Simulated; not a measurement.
Lr⁺ (Z = 103, 102 electrons) in the configuration [Rn] 5f14 7s2. All runs are scalar-relativistic, spin-polarised and spherical, computed with the in-house radial solver. Wanted, and plotted below: the eigenvalue (eV) of the 7s orbital by 6 methods.

The deepest is LDA (Perdew-Wang) (−11.74) and the shallowest exchange-only B88 (−10.73), a spread of 1.01 eV. In order (eV): LDA (Perdew-Wang) (−11.74), PBEsol (−11.49), SOGGA (−11.36), revPBE (−11.34), RPBE (−11.31), exchange-only B88 (−10.73).

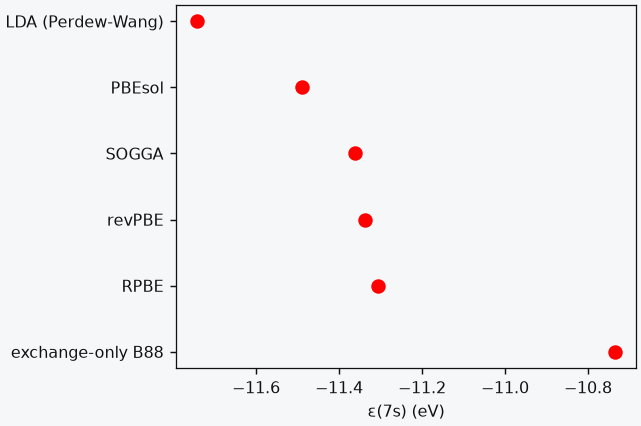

Cost: 6 timed runs behind this needed 0.35 to 0.46 s of wall time each (median 0.36 s), on one thread (processor not recorded).
